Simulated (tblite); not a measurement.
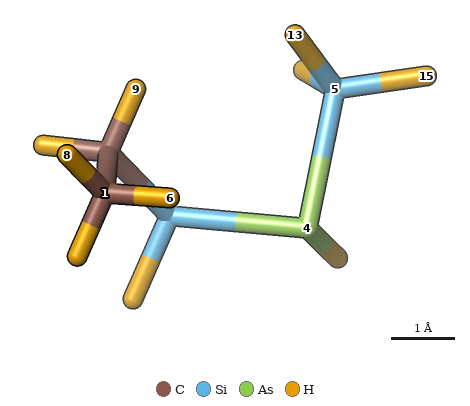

*The input geometry (stick view, seen at a tilt; atoms are numbered from 1 in the order of the input).*

Bond lengths as drawn: As–H 1.56 Å, As–Si 2.33 Å, C–C 1.53 Å, C–H 1.11 to 1.12 Å, C–Si 1.85 Å and H–Si 1.47 to 1.48 Å.

Run report: C$_{2}$H$_{10}$AsSi$_{2}$, geometry relaxation (part 1 of 3)

System: C$_{2}$H$_{10}$AsSi$_{2}$, multiplicity 2.
Method: GFN2-xTB geometry optimisation, gas phase (tblite 0.8.0).

It belongs to a series of runs on one base structure; here: H removed from Si.

Input file
```
{"job": {"kind": "relax", "xc": "GFN2-xTB", "basis": "xTB"}, "charge": 0, "multiplicity": 2}
C      2.101400    -0.392700     0.783000
C      0.910700    -1.195100     0.247000
Si     0.171200    -0.393700    -1.253600
As    -0.642100     1.729600    -0.730800
Si    -2.418500     0.838400     0.490600
H      1.753600     0.622300     1.091600
H      2.879500    -0.293700     0.000600
H      2.534800    -0.898300     1.671000
H      0.144200    -1.289200     1.046600
H      1.255800    -2.219700    -0.014100
H      1.175900    -0.278000    -2.314300
H     -1.489700     1.804200    -2.033500
H     -1.925600     0.294500     1.764400
H     -3.054600    -0.230900    -0.297700
H     -3.400900     1.910200     0.757500
```

The first line tells a small driver script what to run in tblite; the rest is the geometry in Å.

Launched with:
```bash
OMP_NUM_THREADS=1 python <driver script> task.json out
```

What the program printed
```
step      E/eV     max force
  0    -412.36211    1.507
  1    -412.43397    0.533
  2    -412.46067    0.371
  3    -412.47062    0.376
  4    -412.47729    0.216
  5    -412.48153    0.168
  6    -412.48443    0.175
  7    -412.48742    0.215
  8    -412.49077    0.181
  9    -412.49414    0.196
 10    -412.49716    0.189
 11    -412.49967    0.137
 12    -412.50169    0.123
 13    -412.50343    0.128
 14    -412.50534    0.167
 15    -412.50742    0.164
 16    -412.50911    0.105
 17    -412.51014    0.070
 18    -412.51081    0.068
 19    -412.51140    0.072
 20    -412.51207    0.078
 21    -412.51272    0.060
 22    -412.51334    0.055
 23    -412.51405    0.063
 24    -412.51493    0.099
 25    -412.51588    0.096
 26    -412.51660    0.072
 27    -412.51704    0.049
 28    -412.51735    0.045
 29    -412.51766    0.053
 30    -412.51796    0.055
 31    -412.51827    0.052
 32    -412.51857    0.048
 33    -412.51885    0.045
 34    -412.51906    0.038
 35    -412.51921    0.030
 36    -412.51934    0.033
 37    -412.51951    0.046
 38    -412.51972    0.055
 39    -412.51997    0.048
 40    -412.52019    0.036
 41    -412.52036    0.034
 42    -412.52050    0.043
 43    -412.52065    0.049
 44    -412.52081    0.037
 45    -412.52095    0.033
 46    -412.52106    0.033
 47    -412.52115    0.027
 48    -412.52124    0.021
 49    -412.52133    0.029
 50    -412.52144    0.030
 51    -412.52158    0.039
 52    -412.52174    0.048
 53    -412.52192    0.038
 54    -412.52205    0.027
 55    -412.52212    0.023
 56    -412.52217    0.022
 57    -412.52224    0.023
 58    -412.52234    0.030
 59    -412.52246    0.034
 60    -412.52259    0.026
 61    -412.52268    0.024
 62    -412.52274    0.020
 63    -412.52280    0.021
 64    -412.52289    0.033
 65    -412.52302    0.047
 66    -412.52317    0.043
 67    -412.52327    0.024
 68    -412.52333    0.022
 69    -412.52338    0.022
 70    -412.52348    0.043
 71    -412.52369    0.065
 72    -412.52405    0.072
 73    -412.52445    0.053
 74    -412.52474    0.031
 75    -412.52493    0.036
 76    -412.52512    0.055
 77    -412.52540    0.073
 78    -412.52593    0.068
 79    -412.52663    0.077
 80    -412.52716    0.068
 81    -412.52735    0.059
 82    -412.52755    0.030
 83    -412.52769    0.023
 84    -412.52782    0.027
 85    -412.52793    0.024
 86    -412.52802    0.021
 87    -412.52810    0.025
 88    -412.52821    0.031
 89    -412.52831    0.036
 90    -412.52838    0.024
 91    -412.52843    0.022
 92    -412.52846    0.018
 93    -412.52851    0.017
 94    -412.52855    0.019
 95    -412.52860    0.025
 96    -412.52865    0.030
 97    -412.52869    0.028
 98    -412.52875    0.024
 99    -412.52885    0.025
100    -412.52894    0.020
101    -412.52901    0.020
102    -412.52906    0.021
103    -412.52912    0.022
104    -412.52922    0.033
105    -412.52939    0.045
106    -412.52958    0.041
107    -412.52973    0.026
108    -412.52982    0.023
109    -412.52988    0.021
110    -412.52994    0.034
111    -412.53000    0.025
112    -412.53006    0.013
113    -412.53008    0.013
114    -412.53011    0.012
115    -412.53013    0.014
116    -412.53017    0.015
117    -412.53020    0.014
118    -412.53023    0.014
119    -412.53025    0.012
120    -412.53027    0.015
121    -412.53032    0.018
122    -412.53038    0.027
123    -412.53047    0.042
124    -412.53058    0.053
125    -412.53075    0.057
126    -412.53097    0.047
127    -412.53119    0.034
128    -412.53133    0.024
129    -412.53140    0.025
130    -412.53147    0.023
131    -412.53155    0.027
132    -412.53164    0.025
133    -412.53172    0.025
134    -412.53178    0.017
135    -412.53184    0.018
136    -412.53189    0.018
137    -412.53194    0.018
138    -412.53199    0.021
139    -412.53203    0.019
140    -412.53207    0.012
141    -412.53210    0.008
```

Trajectory as extended XYZ (Å, eV, eV/Å), 32 of the 142 frames kept, from step=0 to step=141
```
15
Properties=species:S:1:pos:R:3:forces:R:3 step=0 energy=-412.36211
C     2.1014   -0.3927    0.7830   -0.0080   0.0950   0.2090
C     0.9107   -1.1951    0.2470    0.5900  -0.9310   1.0270
Si    0.1712   -0.3937   -1.2536   -0.8180   0.5730  -0.9710
As   -0.6421    1.7296   -0.7308   -0.3750  -0.0110  -0.2940
Si   -2.4185    0.8384    0.4906    0.0340   0.3150  -0.2750
H     1.7536    0.6223    1.0916    0.3340  -0.5930  -0.2190
H     2.8795   -0.2937    0.0006   -0.4090  -0.0010   0.5340
H     2.5348   -0.8983    1.6710   -0.1410   0.3800  -0.5290
H     0.1442   -1.2892    1.0466    0.4620  -0.0620  -0.3900
H     1.2558   -2.2197   -0.0141   -0.2000   0.5110   0.3310
H     1.1759   -0.2780   -2.3143    0.3460  -0.0560  -0.1620
H    -1.4897    1.8042   -2.0335    0.3230  -0.0360   0.4630
H    -1.9256    0.2945    1.7644   -0.1010   0.0020   0.0020
H    -3.0546   -0.2309   -0.2977   -0.0850   0.0170   0.2030
H    -3.4009    1.9102    0.7575    0.0470  -0.2030   0.0690
15
Properties=species:S:1:pos:R:3:forces:R:3 step=5 energy=-412.48153
C     2.0919   -0.3997    0.7868    0.0270   0.0440  -0.0180
C     0.9199   -1.2060    0.2505   -0.0160  -0.0980   0.0100
Si    0.1379   -0.3850   -1.2975    0.0950  -0.0290  -0.0680
As   -0.6616    1.7401   -0.7438    0.1430  -0.0130   0.0880
Si   -2.4144    0.8568    0.4733   -0.0420   0.0230  -0.0130
H     1.7690    0.5998    1.0812   -0.0570   0.0720   0.0110
H     2.8618   -0.2924    0.0288    0.0770   0.0000  -0.0770
H     2.5406   -0.8773    1.6567   -0.0220  -0.0220   0.0210
H     0.1688   -1.3025    1.0380   -0.0190  -0.0160  -0.0340
H     1.2566   -2.2152    0.0133    0.0200  -0.0100   0.0070
H     1.2085   -0.2835   -2.3250    0.0630  -0.0280   0.0350
H    -1.4695    1.8044   -2.0032   -0.0610   0.0490  -0.0780
H    -1.9405    0.3015    1.7525   -0.0390   0.0400  -0.0400
H    -3.0681   -0.2287   -0.2719   -0.0940  -0.0090   0.0970
H    -3.4053    1.8958    0.7685   -0.0730  -0.0050   0.0580
15
Properties=species:S:1:pos:R:3:forces:R:3 step=9 energy=-412.49414
C     2.0919   -0.3950    0.7804   -0.0080  -0.0150  -0.0130
C     0.9220   -1.2157    0.2429    0.0810   0.0490   0.0180
Si    0.1526   -0.3949   -1.3196    0.0540  -0.0150   0.1200
As   -0.6412    1.7377   -0.7356   -0.1110  -0.1140  -0.1150
Si   -2.4233    0.8708    0.4631   -0.0360   0.0050   0.0200
H     1.7608    0.6061    1.0771   -0.0010  -0.0650  -0.0650
H     2.8703   -0.2912    0.0237   -0.0600   0.0150   0.0350
H     2.5373   -0.8727    1.6557   -0.0470   0.0320  -0.0510
H     0.1694   -1.3126    1.0291   -0.0310   0.0310  -0.0480
H     1.2665   -2.2255    0.0240    0.0340  -0.0150  -0.0510
H     1.2435   -0.2934   -2.3219    0.0770  -0.0120   0.0030
H    -1.4701    1.8193   -2.0024    0.0970   0.0530   0.0860
H    -1.9563    0.3152    1.7392    0.0290   0.0110   0.0610
H    -3.1005   -0.2301   -0.2356   -0.0580   0.0070   0.0070
H    -3.4273    1.8899    0.7882   -0.0190   0.0330  -0.0060
15
Properties=species:S:1:pos:R:3:forces:R:3 step=14 energy=-412.50534
C     2.0898   -0.3949    0.7732    0.0200   0.0190   0.0190
C     0.9336   -1.2247    0.2351    0.0220  -0.0440   0.0300
Si    0.1832   -0.4096   -1.3243   -0.0750   0.0190  -0.1480
As   -0.6469    1.7066   -0.7391    0.0180  -0.0080   0.1410
Si   -2.4452    0.8780    0.4661   -0.0310  -0.0340   0.0350
H     1.7484    0.6040    1.0563   -0.0250   0.0110  -0.0080
H     2.8689   -0.2853    0.0212    0.0110  -0.0110  -0.0020
H     2.5292   -0.8634    1.6531    0.0160   0.0180   0.0160
H     0.1659   -1.3133    1.0072    0.0080  -0.0230  -0.0010
H     1.2855   -2.2337    0.0207    0.0010  -0.0030  -0.0080
H     1.2929   -0.3051   -2.3104    0.0250   0.0190   0.0360
H    -1.4507    1.8463   -1.9946   -0.0210  -0.0160  -0.1040
H    -1.9616    0.3342    1.7431    0.0220   0.0170   0.0430
H    -3.1478   -0.2272   -0.2010   -0.0350   0.0040  -0.0140
H    -3.4496    1.8963    0.8016    0.0420   0.0340  -0.0380
15
Properties=species:S:1:pos:R:3:forces:R:3 step=18 energy=-412.51081
C     2.0888   -0.3945    0.7709   -0.0110   0.0170  -0.0310
C     0.9394   -1.2319    0.2261   -0.0090   0.0150  -0.0220
Si    0.1889   -0.4191   -1.3462    0.0040  -0.0200   0.0480
As   -0.6566    1.6852   -0.7216    0.0050   0.0050  -0.0410
Si   -2.4637    0.8722    0.4775    0.0130  -0.0110  -0.0060
H     1.7367    0.6043    1.0412   -0.0110   0.0120   0.0200
H     2.8693   -0.2834    0.0210    0.0310  -0.0130  -0.0010
H     2.5296   -0.8530    1.6568   -0.0280   0.0240  -0.0200
H     0.1672   -1.3186    0.9941    0.0060  -0.0420  -0.0070
H     1.2982   -2.2394    0.0166   -0.0130  -0.0030  -0.0060
H     1.3283   -0.3065   -2.2965    0.0050   0.0420   0.0050
H    -1.4360    1.8579   -2.0025    0.0250  -0.0390   0.0500
H    -1.9597    0.3492    1.7566   -0.0240   0.0020   0.0220
H    -3.1830   -0.2239   -0.1850   -0.0260  -0.0180   0.0090
H    -3.4520    1.9095    0.7994    0.0320   0.0300  -0.0190
15
Properties=species:S:1:pos:R:3:forces:R:3 step=23 energy=-412.51405
C     2.0846   -0.3890    0.7618    0.0070  -0.0120   0.0340
C     0.9412   -1.2363    0.2176    0.0370  -0.0250   0.0450
Si    0.1936   -0.4269   -1.3500   -0.0130   0.0360  -0.0340
As   -0.6565    1.6714   -0.7170    0.0280  -0.0290   0.0450
Si   -2.4693    0.8645    0.4818    0.0100   0.0230  -0.0170
H     1.7267    0.6085    1.0347    0.0080  -0.0150  -0.0600
H     2.8771   -0.2847    0.0212   -0.0560   0.0240   0.0100
H     2.5197   -0.8395    1.6536   -0.0110  -0.0170   0.0140
H     0.1707   -1.3362    0.9852   -0.0080   0.0100   0.0110
H     1.3029   -2.2426    0.0096    0.0380  -0.0110  -0.0250
H     1.3453   -0.2891   -2.2834   -0.0100   0.0270  -0.0030
H    -1.4233    1.8476   -1.9958   -0.0370  -0.0220  -0.0260
H    -1.9697    0.3586    1.7715   -0.0390  -0.0050  -0.0170
H    -3.2108   -0.2266   -0.1706    0.0160   0.0170   0.0380
H    -3.4366    1.9282    0.7882    0.0280  -0.0020  -0.0160
15
Properties=species:S:1:pos:R:3:forces:R:3 step=27 energy=-412.51704
C     2.0788   -0.3884    0.7586    0.0080   0.0000   0.0090
C     0.9462   -1.2468    0.2118    0.0100  -0.0030  -0.0040
Si    0.2013   -0.4310   -1.3563   -0.0020  -0.0350   0.0150
As   -0.6508    1.6515   -0.7066   -0.0170   0.0370  -0.0270
Si   -2.4712    0.8626    0.4822   -0.0030   0.0190   0.0210
H     1.7170    0.6117    1.0127   -0.0340  -0.0030   0.0040
H     2.8731   -0.2798    0.0226    0.0030  -0.0220  -0.0140
H     2.5078   -0.8295    1.6572    0.0100  -0.0020   0.0240
H     0.1747   -1.3540    0.9780    0.0010  -0.0060  -0.0110
H     1.3192   -2.2477   -0.0028    0.0270  -0.0050   0.0030
H     1.3606   -0.2616   -2.2708    0.0190   0.0140  -0.0380
H    -1.4175    1.8296   -1.9894   -0.0110  -0.0050   0.0140
H    -1.9935    0.3675    1.7817   -0.0040  -0.0200   0.0180
H    -3.2368   -0.2252   -0.1429    0.0140  -0.0010  -0.0050
H    -3.4134    1.9492    0.7722   -0.0220   0.0330  -0.0090
15
Properties=species:S:1:pos:R:3:forces:R:3 step=32 energy=-412.51857
C     2.0777   -0.3894    0.7605   -0.0010   0.0030  -0.0040
C     0.9521   -1.2538    0.2095    0.0200  -0.0060   0.0060
Si    0.2071   -0.4372   -1.3576   -0.0040   0.0460  -0.0140
As   -0.6516    1.6511   -0.7085    0.0050  -0.0440   0.0130
Si   -2.4724    0.8689    0.4888   -0.0040   0.0110   0.0010
H     1.7047    0.6097    1.0054    0.0120  -0.0180   0.0100
H     2.8714   -0.2843    0.0224    0.0090   0.0040   0.0320
H     2.5056   -0.8243    1.6643   -0.0110   0.0220  -0.0230
H     0.1778   -1.3646    0.9721    0.0010  -0.0250  -0.0090
H     1.3346   -2.2508   -0.0058    0.0050  -0.0160   0.0060
H     1.3650   -0.2461   -2.2756   -0.0120  -0.0090   0.0010
H    -1.4233    1.8195   -1.9859   -0.0290   0.0010  -0.0200
H    -2.0058    0.3647    1.7901   -0.0040   0.0150   0.0030
H    -3.2380   -0.2223   -0.1336    0.0160   0.0240  -0.0050
H    -3.4094    1.9670    0.7621   -0.0020  -0.0080   0.0020
15
Properties=species:S:1:pos:R:3:forces:R:3 step=36 energy=-412.51934
C     2.0760   -0.3898    0.7598    0.0040  -0.0010   0.0070
C     0.9575   -1.2600    0.2056   -0.0040  -0.0050  -0.0100
Si    0.2121   -0.4365   -1.3607   -0.0010  -0.0320   0.0080
As   -0.6529    1.6429   -0.7080   -0.0120   0.0200  -0.0100
Si   -2.4747    0.8742    0.4939    0.0060  -0.0020   0.0000
H     1.6983    0.6072    1.0023    0.0020   0.0160  -0.0030
H     2.8742   -0.2853    0.0276    0.0150   0.0210   0.0020
H     2.5025   -0.8168    1.6663   -0.0030  -0.0200   0.0210
H     0.1808   -1.3773    0.9651    0.0030  -0.0100  -0.0070
H     1.3456   -2.2558   -0.0069    0.0020   0.0000  -0.0180
H     1.3685   -0.2386   -2.2772    0.0000  -0.0060  -0.0040
H    -1.4302    1.8141   -1.9854   -0.0040  -0.0080   0.0140
H    -2.0146    0.3684    1.7966   -0.0010   0.0250   0.0070
H    -3.2395   -0.2160   -0.1276   -0.0050   0.0050  -0.0150
H    -3.4081    1.9773    0.7570   -0.0030  -0.0050   0.0090
15
Properties=species:S:1:pos:R:3:forces:R:3 step=41 energy=-412.52036
C     2.0765   -0.3905    0.7630   -0.0030  -0.0010   0.0040
C     0.9669   -1.2691    0.1991    0.0120   0.0150   0.0010
Si    0.2154   -0.4442   -1.3628   -0.0150   0.0210  -0.0070
As   -0.6568    1.6390   -0.7116    0.0260  -0.0110   0.0000
Si   -2.4753    0.8819    0.4997   -0.0070   0.0020  -0.0060
H     1.6928    0.6069    0.9986   -0.0110  -0.0230   0.0100
H     2.8830   -0.2775    0.0398   -0.0150  -0.0180   0.0120
H     2.4955   -0.8152    1.6753   -0.0100   0.0010  -0.0090
H     0.1867   -1.3988    0.9533    0.0200   0.0070   0.0070
H     1.3614   -2.2619   -0.0176    0.0190   0.0220  -0.0170
H     1.3686   -0.2333   -2.2818   -0.0060  -0.0120   0.0040
H    -1.4456    1.8022   -1.9811   -0.0030  -0.0090  -0.0080
H    -2.0254    0.3853    1.8088    0.0060   0.0090   0.0030
H    -3.2398   -0.2037   -0.1297   -0.0090  -0.0070   0.0020
H    -3.4082    1.9869    0.7552   -0.0050   0.0030   0.0050
15
Properties=species:S:1:pos:R:3:forces:R:3 step=45 energy=-412.52095
C     2.0754   -0.3913    0.7657   -0.0010   0.0060  -0.0020
C     0.9736   -1.2716    0.1934   -0.0130  -0.0060  -0.0070
Si    0.2153   -0.4462   -1.3656   -0.0020   0.0000   0.0160
As   -0.6545    1.6350   -0.7137   -0.0330   0.0030   0.0020
Si   -2.4773    0.8864    0.5018    0.0060   0.0040   0.0000
H     1.6855    0.6030    0.9988   -0.0100   0.0170   0.0190
H     2.8858   -0.2767    0.0488    0.0150  -0.0010  -0.0100
H     2.4886   -0.8149    1.6803   -0.0020  -0.0100   0.0090
H     0.1958   -1.4105    0.9478   -0.0040  -0.0080   0.0060
H     1.3766   -2.2591   -0.0297    0.0110   0.0030  -0.0150
H     1.3682   -0.2330   -2.2827    0.0040  -0.0090  -0.0130
H    -1.4535    1.7921   -1.9793    0.0170  -0.0020  -0.0010
H    -2.0309    0.3990    1.8166    0.0020   0.0000  -0.0170
H    -3.2442   -0.1985   -0.1289    0.0060   0.0050   0.0190
H    -3.4087    1.9941    0.7551    0.0040  -0.0020  -0.0070
15
Properties=species:S:1:pos:R:3:forces:R:3 step=50 energy=-412.52144
C     2.0742   -0.3904    0.7683   -0.0020  -0.0040   0.0080
C     0.9779   -1.2742    0.1891    0.0100   0.0060   0.0040
Si    0.2156   -0.4467   -1.3655   -0.0130   0.0130   0.0070
As   -0.6598    1.6344   -0.7144    0.0270   0.0020  -0.0060
Si   -2.4788    0.8917    0.5032   -0.0080   0.0020   0.0030
H     1.6788    0.6022    1.0044    0.0140  -0.0100  -0.0050
H     2.8896   -0.2751    0.0558   -0.0180   0.0190   0.0150
H     2.4818   -0.8170    1.6847    0.0030   0.0020  -0.0040
H     0.2026   -1.4242    0.9443    0.0020  -0.0190  -0.0120
H     1.3911   -2.2554   -0.0442   -0.0070  -0.0010   0.0040
H     1.3666   -0.2368   -2.2866   -0.0040  -0.0020  -0.0060
H    -1.4556    1.7840   -1.9806    0.0000   0.0060  -0.0190
H    -2.0331    0.4093    1.8181    0.0130  -0.0090   0.0090
H    -3.2462   -0.1938   -0.1217   -0.0100  -0.0170   0.0060
H    -3.4092    1.9998    0.7532   -0.0070   0.0130  -0.0040
15
Properties=species:S:1:pos:R:3:forces:R:3 step=55 energy=-412.52212
C     2.0713   -0.3906    0.7761    0.0020   0.0010   0.0030
C     0.9862   -1.2782    0.1827   -0.0010  -0.0070  -0.0030
Si    0.2141   -0.4441   -1.3631    0.0000  -0.0070  -0.0050
As   -0.6625    1.6370   -0.7189   -0.0050  -0.0020  -0.0100
Si   -2.4830    0.9007    0.5066    0.0100  -0.0050  -0.0060
H     1.6723    0.5996    1.0139   -0.0200  -0.0020   0.0110
H     2.8908   -0.2641    0.0713    0.0040   0.0040  -0.0060
H     2.4739   -0.8208    1.6924    0.0130   0.0010   0.0070
H     0.2137   -1.4545    0.9346   -0.0060   0.0040  -0.0020
H     1.4119   -2.2499   -0.0664    0.0050  -0.0070   0.0020
H     1.3592   -0.2445   -2.2950   -0.0160   0.0080   0.0050
H    -1.4570    1.7738   -1.9896    0.0060   0.0100   0.0030
H    -2.0309    0.4223    1.8221    0.0030   0.0100  -0.0030
H    -3.2521   -0.1921   -0.1059   -0.0020   0.0020   0.0050
H    -3.4122    2.0132    0.7476    0.0080  -0.0090  -0.0010
15
Properties=species:S:1:pos:R:3:forces:R:3 step=59 energy=-412.52246
C     2.0707   -0.3907    0.7803   -0.0100  -0.0010  -0.0060
C     0.9884   -1.2805    0.1813    0.0150   0.0040   0.0160
Si    0.2107   -0.4443   -1.3615    0.0010  -0.0220   0.0050
As   -0.6630    1.6386   -0.7242    0.0090   0.0010   0.0230
Si   -2.4807    0.9017    0.5046   -0.0060   0.0010  -0.0030
H     1.6649    0.5966    1.0225    0.0010  -0.0250   0.0030
H     2.8899   -0.2577    0.0749   -0.0210   0.0070   0.0160
H     2.4770   -0.8225    1.6958   -0.0130   0.0090  -0.0300
H     0.2149   -1.4622    0.9312    0.0090   0.0000  -0.0010
H     1.4181   -2.2499   -0.0716   -0.0040   0.0070   0.0050
H     1.3499   -0.2456   -2.2980    0.0060   0.0090  -0.0120
H    -1.4544    1.7765   -1.9944   -0.0090   0.0050  -0.0150
H    -2.0258    0.4281    1.8208    0.0080   0.0080  -0.0020
H    -3.2538   -0.1933   -0.0992    0.0060   0.0020   0.0000
H    -3.4113    2.0130    0.7459    0.0080  -0.0050  -0.0010
15
Properties=species:S:1:pos:R:3:forces:R:3 step=64 energy=-412.52289
C     2.0652   -0.3912    0.7859    0.0030   0.0100   0.0030
C     0.9977   -1.2883    0.1757   -0.0070  -0.0050  -0.0030
Si    0.2098   -0.4513   -1.3608    0.0100   0.0130  -0.0290
As   -0.6636    1.6347   -0.7278   -0.0030  -0.0080  -0.0120
Si   -2.4812    0.9075    0.5055    0.0020   0.0020   0.0010
H     1.6468    0.5880    1.0341   -0.0140   0.0140   0.0060
H     2.8869   -0.2428    0.0881   -0.0020   0.0130  -0.0180
H     2.4721   -0.8231    1.6996   -0.0020  -0.0170   0.0050
H     0.2254   -1.4875    0.9215   -0.0050  -0.0060   0.0140
H     1.4400   -2.2489   -0.0867    0.0040  -0.0120   0.0050
H     1.3420   -0.2419   -2.3063   -0.0080  -0.0040   0.0090
H    -1.4555    1.7725   -2.0014    0.0120  -0.0060   0.0210
H    -2.0222    0.4481    1.8251    0.0080   0.0010   0.0010
H    -3.2605   -0.1905   -0.0838    0.0090  -0.0030  -0.0040
H    -3.4074    2.0227    0.7398   -0.0060   0.0080   0.0010
```

Cost: the GFN2-xTB geometry optimisation behind this (15 atoms in its input) took 0.79 s (wall time) on one thread of Arm Neoverse V2, with a peak memory of 0.18 GiB. The host was shared with other jobs, which can slow a run.
